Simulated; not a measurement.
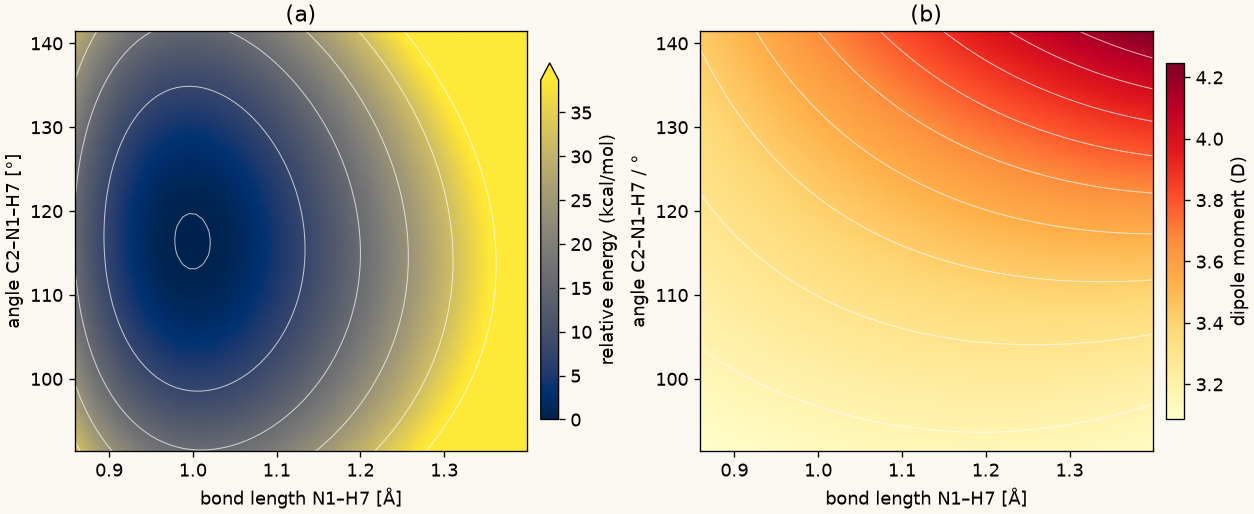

C2H2BrNSe, SMILES NC1=C(Br)[Se]1. The first coordinate is: bond length N1–H7; the second: angle C2–N1–H7. Nothing is relaxed (all other coordinates rigid). The grid has 11 × 11 points. Points are written as (first, second). All energies are given in kcal/mol relative to the lowest grid point. Method: RHF/def2-SVP.

Panel (a) is the energy and panel (b) the computed dipole moment on the same grid.

The picture shows a smooth colour map with a few white contour lines, one colour for all values above the top of the scale. Between grid points the surface is interpolated.

How does the dipole moment vary over the map, and what is it at the lowest grid point?

Leaving out the highest fifth of the energies, it runs from 3.09 D at (0.859 Å, 91.4°) to 3.95 D at (1.183 Å, 141.4°). At the lowest grid point, (1.021 Å, 116.4°), it is 3.38 D.

| angle C2–N1–H7 ↓, bond length N1–H7 → | 0.859 | 0.913 | 0.967 | 1.021 | 1.075 | 1.129 | 1.183 | 1.237 | 1.291 | 1.345 | 1.399 |
| --- | --- | --- | --- | --- | --- | --- | --- | --- | --- | --- | --- |
| 141.4 | 3.43 | 3.52 | 3.61 | 3.69 | 3.78 | 3.87 | 3.95 | 4.03 | 4.11 | 4.18 | 4.25 |
| 136.4 | 3.40 | 3.47 | 3.55 | 3.63 | 3.70 | 3.77 | 3.84 | 3.91 | 3.97 | 4.03 | 4.08 |
| 131.4 | 3.36 | 3.43 | 3.49 | 3.56 | 3.62 | 3.68 | 3.74 | 3.79 | 3.84 | 3.89 | 3.92 |
| 126.4 | 3.33 | 3.39 | 3.44 | 3.50 | 3.55 | 3.60 | 3.64 | 3.68 | 3.72 | 3.75 | 3.77 |
| 121.4 | 3.30 | 3.34 | 3.39 | 3.44 | 3.48 | 3.52 | 3.55 | 3.58 | 3.61 | 3.63 | 3.64 |
| 116.4 | 3.26 | 3.30 | 3.34 | 3.38 | 3.41 | 3.44 | 3.47 | 3.49 | 3.51 | 3.52 | 3.52 |
| 111.4 | 3.23 | 3.27 | 3.30 | 3.33 | 3.35 | 3.37 | 3.39 | 3.41 | 3.41 | 3.42 | 3.41 |
| 106.4 | 3.20 | 3.23 | 3.25 | 3.28 | 3.30 | 3.31 | 3.32 | 3.33 | 3.33 | 3.33 | 3.32 |
| 101.4 | 3.16 | 3.19 | 3.21 | 3.23 | 3.24 | 3.26 | 3.26 | 3.27 | 3.26 | 3.25 | 3.24 |
| 96.4 | 3.13 | 3.15 | 3.17 | 3.18 | 3.20 | 3.20 | 3.21 | 3.21 | 3.20 | 3.19 | 3.17 |
| 91.4 | 3.09 | 3.11 | 3.12 | 3.14 | 3.15 | 3.16 | 3.16 | 3.16 | 3.15 | 3.14 | 3.12 |

Cost: the run behind this (7 atoms in its input) needed 8.3 min (wall time) on one thread of Arm Neoverse V2. The command was `dft run input.yaml --threads 1 --pin off --max-ram 2560MiB --backend cpu --events-out ev --progress --plain --runs-dir out`. The host was shared with other jobs. The program was a development build.
